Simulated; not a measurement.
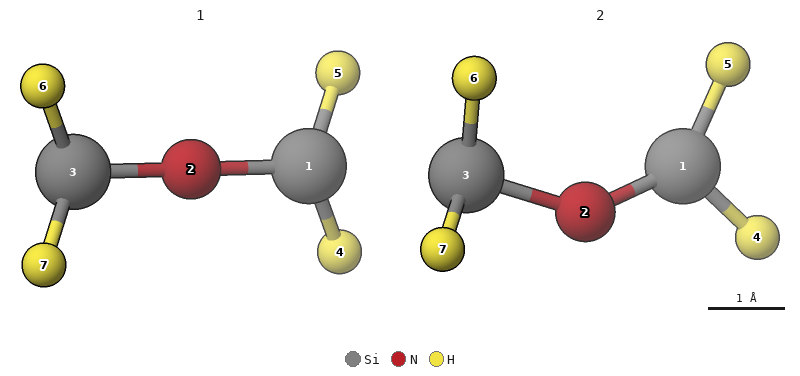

Two geometries of Si₂NH₄ (charge −1), drawn at one scale. One is the start of a relaxation, the other its converged end. Style: ball-and-stick. Shown at a tilt.

The calculation used RKS PBE0-D4/def2-TZVPD. Settings: force threshold 0.005 eV/Å; at most 200 steps.

Which of the two is the end point?

Structure 1 is the relaxed one. The atom that moves furthest after the best rigid fit is N2 (0.58 Å). Largest moves by element: N 0.58 Å, H 0.48 Å, Si 0.47 Å. Some distances before and after: N2–Si3 1.725 → 1.641 Å, Si1–H4 1.474 → 1.515 Å, Si1–H5 1.481 → 1.515 Å, Si1–N2 1.609 → 1.641 Å. Bond angles that change, for instance: Si1–N2–Si3 139.5° → 179.8°, N2–Si1–H5 133.1° → 114.7°, N2–Si3–H7 102.1° → 114.7°. Over 20 accepted moves (21 points after the start) the energy falls by 5.46 kcal/mol. Largest force component: 0.57 eV/Å at the start, 0.0042 eV/Å at the end. The line search rejected the trial step at point 20 of the run, counted from 0. Cost: 71 s on 2 threads of Arm Neoverse V2, with other jobs on the host.
